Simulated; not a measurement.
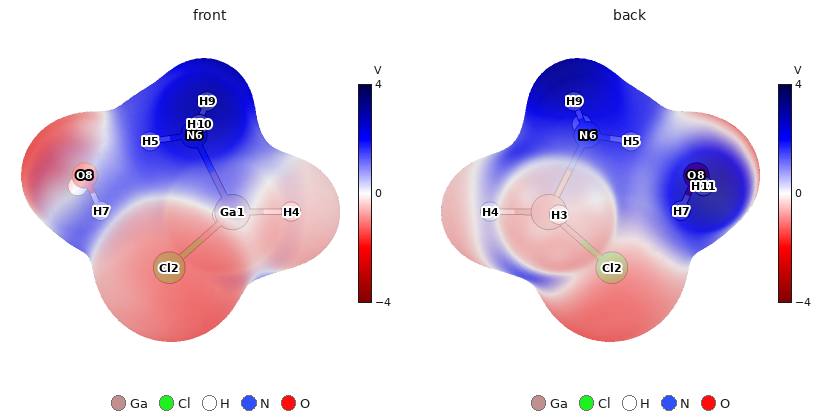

ClGaH5N···H2O. The electrostatic potential painted on the density surface at 0.004 e/bohr³, seen from the front and from behind; red is negative and blue positive.

The calculation used RKS PBE/def2-SVP.

```xyz
11

Ga   -1.2358   -0.6338   -0.7207
Cl   -1.0212    1.5557   -1.2848
H    -0.2933   -1.5377   -1.6114
H    -2.7130   -0.9570   -0.2748
H     0.7282    0.0535    0.8209
N    -0.1323   -0.5122    1.0651
H     1.0310    1.5632   -0.5032
O     1.8019    1.1703   -0.0143
H     0.1636   -1.4236    1.4389
H    -0.6388   -0.0173    1.8117
H     2.3097    0.7389   -0.7275
```

**Describe the electrostatic potential map.**

The most negative region (about −1.4 V) lies over O8, the most positive (about +3.1 V) over H9 and H11. O8 is a likely acceptor of a hydrogen bond.

The PBE/def2-SVP relaxation behind this (11 atoms in its input) took 21 s of wall time on 2 threads of Arm Neoverse V2, with a peak memory of 0.16 GiB. The host was shared with other jobs. The program was a development build.
